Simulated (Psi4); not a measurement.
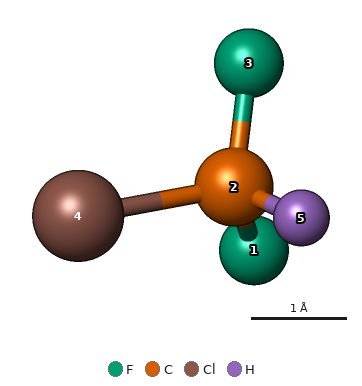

Figure 1. The structure as given in the input (ball-and-stick view, seen at a tilt; atoms are numbered from 1 in the order of the input). Bond lengths as drawn: C–Cl 1.76 Å, C–F 1.33 Å and C–H 1.09 Å.

# CHClF₂ (charge +1): energy and gradient calculation

System: CHClF₂, charge +1, multiplicity 2.
Method: SVWN5/6-311+G**, UKS (Psi4 1.11).

The run did not end well. The geometry is that of the parent species in another charge or spin state. The geometry comes from this level: PBE0-D4/def2-TZVP.

## The input (chclf2.py)
```python
import psi4

psi4.set_memory(1600000000)
psi4.set_num_threads(1)
psi4.set_output_file('psi4.out', False)

with open('chclf2.xyz') as f:
    atoms = ''.join(f.readlines()[2:])
geom = psi4.geometry('1 2\n' + atoms + 'symmetry c1')

psi4.set_options({
    'basis': '6-311+G**',
    'reference': 'uks',
    'puream': True,
    'e_convergence': 1e-09,
    'd_convergence': 1e-08,
    'scf_type': 'pk',
    'dft_radial_points': 99,
    'dft_spherical_points': 590,
    'maxiter': 100,
})

e, wfn = psi4.gradient("scf", dft_functional={"name": "SVWN5", "x_functionals": {"LDA_X": {}}, "c_functionals": {"LDA_C_VWN": {}}}, return_wfn=True)
psi4.oeprop(wfn, "LOWDIN_CHARGES", "DIPOLE", "WIBERG_LOWDIN_INDICES", title="SCF")
print('gradient / Eh bohr^-1')
print(e.np.round(6))
print(f'energy = {wfn.energy():.10f} Eh')
```

## File chclf2.xyz
```
5
CHClF2
F      0.038900    -0.568100     1.222300
C      0.109400     0.023600     0.028300
F      0.844200    -0.745900    -0.776900
Cl    -1.511000     0.208900    -0.640800
H      0.568600     1.007800     0.125800
```

Run as:
```bash
python chclf2.py
```

## Output
```
Psi4 1.11 release

gradient() will perform analytic gradient computation.

   => Loading Basis Set <=

    Name: 6-311+G**
    Role: ORBITAL
    Keyword: BASIS

         ---------------------------------------------------------
                                   SCF
                              UKS Reference
                        1 Threads,   1525 MiB Core
         ---------------------------------------------------------

  ==> Geometry <==

    Molecular point group: c1
    Full point group: C1

    Geometry (in Angstrom), charge = 1, multiplicity = 2:

       Center              X                  Y                   Z               Mass
    ------------   -----------------  -----------------  -----------------  -----------------
         F            0.436401597590    -0.377808510178     1.379089826438    18.998403162730
         C            0.506901597590     0.213891489822     0.185089826438    12.000000000000
         F            1.241701597590    -0.555608510178    -0.620110173562    18.998403162730
         CL          -1.113498402410     0.399191489822    -0.484010173562    34.968852682000
         H            0.966101597590     1.198091489822     0.282589826438     1.007825032230

  Running in c1 symmetry.

  Rotational constants: A =      0.34369  B =      0.16189  C =      0.11712 [cm^-1]
  Rotational constants: A =  10303.51866  B =   4853.28898  C =   3511.13411 [MHz]
  Nuclear repulsion =  168.406744960820134

  Charge       = 1
  Multiplicity = 2
  Electrons    = 41
  Nalpha       = 21
  Nbeta        = 20

  ==> Algorithm <==

  SCF Algorithm Type is PK.
  DIIS enabled.
  MOM disabled.
  Fractional occupation disabled.
  Guess Type is SAD.
  Energy threshold   = 1.00e-09
  Density threshold  = 1.00e-08
  Integral threshold = 1.00e-12

  ==> Primary Basis <==

  Basis Set: 6-311+G**
    Blend: 6-311+G**
    Number of shells: 48
    Number of basis functions: 102
    Number of Cartesian functions: 106
    Spherical Harmonics?: true
    Max angular momentum: 2

  ==> DFT Potential <==

   => LibXC <=

    Version 7.1.2

   => Composite Functional: SVWN5 <=

    Slater exchange
    Vosko, Wilk & Nusair (VWN5)

    Deriv               =              1
    GGA                 =          FALSE
    Meta                =          FALSE

    Exchange Hybrid     =          FALSE
    MP2 Hybrid          =          FALSE

   => Exchange Functionals <=

    1.0000         XC_LDA_X

   => Correlation Functionals <=

    1.0000     XC_LDA_C_VWN

   => LibXC Density Thresholds  <==

    XC_LDA_C_VWN:  1.00E-15
    XC_LDA_X:  1.00E-15

   => Molecular Quadrature <=

    Radial Scheme          =       TREUTLER
    Pruning Scheme         =           NONE
    Nuclear Scheme         =       TREUTLER

    Blocking Scheme        =         OCTREE
    BS radius alpha        =              1
    Pruning alpha          =              1
    Radial Points          =             99
    Spherical Points       =            590
    Total Points           =         282278
    Total Blocks           =           2101
    Max Points             =            256
    Max Functions          =             99
    Weights Tolerance      =       1.00E-15

  ==> Integral Setup <==

  Using in-core PK algorithm.
   Calculation information:
      Number of atoms:                   5
      Number of AO shells:              48
      Number of primitives:             89
      Number of atomic orbitals:       106
      Number of basis functions:       102

      Integral cutoff                 1.00e-12
      Number of threads:                 1

  Performing in-core PK
  Using 27599262 doubles for integral storage.
  We computed 613205 shell quartets total.
  Whereas there are 692076 unique shell quartets.

  ==> DiskJK: Disk-Based J/K Matrices <==

    J tasked:                  Yes
    K tasked:                   No
    wK tasked:                  No
    Memory [MiB]:              978
    Schwarz Cutoff:          1E-12

  Cached 100.0% of DFT collocation blocks in 0.162 [GiB].

  Minimum eigenvalue in the overlap matrix is 1.1306954272E-03.
  Reciprocal condition number of the overlap matrix is 1.5086129697E-04.
    Using symmetric orthogonalization.

  ==> Pre-Iterations <==

  SCF Guess: Superposition of Atomic Densities via on-the-fly atomic UHF (no occupation information).

   -------------------------
    Irrep   Nso     Nmo
   -------------------------
     A        102     102
   -------------------------
    Total     102     102
   -------------------------

  ==> Iterations <==

                        Total Energy        Delta E     RMS |[F,P]|

   @UKS iter SAD:  -695.48960411174789   -6.95490e+02   0.00000e+00
   @UKS iter   1:  -695.02434997524563    4.65254e-01   4.59107e-03 ADIIS/DIIS
   @UKS iter   2:  -694.23442565267771    7.89924e-01   1.33292e-02 ADIIS/DIIS
   @UKS iter   3:  -695.06370850503117   -8.29283e-01   3.15795e-03 ADIIS/DIIS
   @UKS iter   4:  -695.10226959659724   -3.85611e-02   2.12566e-03 ADIIS/DIIS
   @UKS iter   5:  -695.13290673925917   -3.06371e-02   5.94613e-04 ADIIS/DIIS
   @UKS iter   6:  -695.12666521887706    6.24152e-03   9.31845e-04 ADIIS/DIIS
   @UKS iter   7:  -695.12939306374733   -2.72784e-03   8.22349e-04 ADIIS/DIIS
   @UKS iter   8:  -695.13226200321856   -2.86894e-03   5.82449e-04 ADIIS/DIIS
   @UKS iter   9:  -695.12741785398009    4.84415e-03   7.78538e-04 ADIIS/DIIS
[... 81 lines of further cycles ...]
   @UKS iter  91:  -695.13375367572758   -3.37757e-03   3.56760e-04 ADIIS/DIIS
   @UKS iter  92:  -695.13095017148203    2.80350e-03   5.95438e-04 ADIIS/DIIS
   @UKS iter  93:  -695.13046193181424    4.88240e-04   6.26100e-04 ADIIS/DIIS
   @UKS iter  94:  -695.13075935605195   -2.97424e-04   6.01373e-04 ADIIS/DIIS
   @UKS iter  95:  -695.13139652127438   -6.37165e-04   5.47226e-04 ADIIS/DIIS
   @UKS iter  96:  -695.13376952427461   -2.37300e-03   4.14971e-04 ADIIS/DIIS
   @UKS iter  97:  -695.13382788975673   -5.83655e-05   4.05252e-04 ADIIS/DIIS
   @UKS iter  98:  -695.13394214076391   -1.14251e-04   3.91699e-04 ADIIS/DIIS
   @UKS iter  99:  -695.13253552169101    1.40662e-03   4.66538e-04 ADIIS/DIIS
   @UKS iter 100:  -695.13014988151235    2.38564e-03   6.72484e-04 ADIIS/DIIS

PsiException: Could not converge SCF iterations in 100 iterations.

  Failed to converge.
```

## Standard output
```
psi4.driver.p4util.exceptions.SCFConvergenceError: Could not converge SCF iterations in 100 iterations.
```

## Outcome

```tsv
quantity	value
outcome	not converged
hardware	1 thread of Intel Xeon @ 2.50GHz (Skylake/Cascade Lake), 12 GiB of memory available, shared host
wall time	2 min
peak memory	0.59 GiB
```

## What went wrong

The run did not converge: “psi4.driver.p4util.exceptions.SCFConvergenceError: Could not converge SCF iterations in 100 iterations.” Its last values are not results.
